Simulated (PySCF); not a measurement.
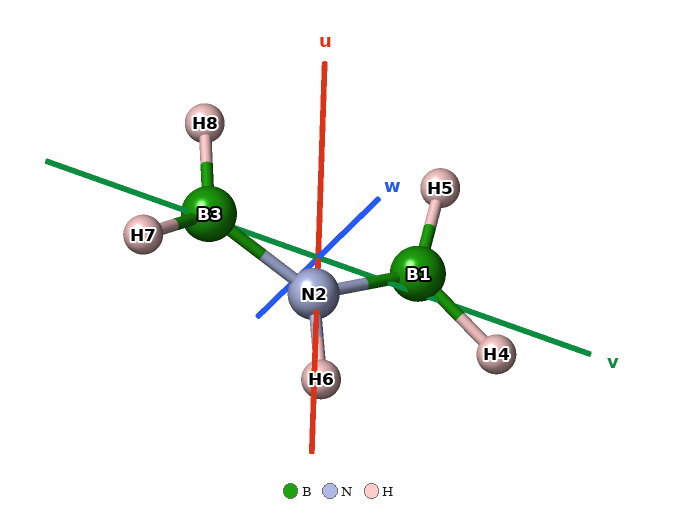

The lines u, v and w are the principal axes of the static dipole polarisability. Geometry: a frame of a GFN2-xTB molecular-dynamics simulation, not a minimum. Method: PBE0/def2-SVPD (PySCF 2.14.0).

### Along which axis is the molecule most polarisable, and along which least?

Most along v, least along w.

### Give the three principal values.

u 36.6, v 47.2, w 28.0 bohr³; mean 37.3, anisotropy 16.7 bohr³.

The TDDFT PBE0/def2-SVPD run behind this (8 atoms in its input) took 4.2 s of wall time on one thread of Arm Neoverse V1, with a peak memory of 0.43 GiB. The host was shared, so the time is rough.
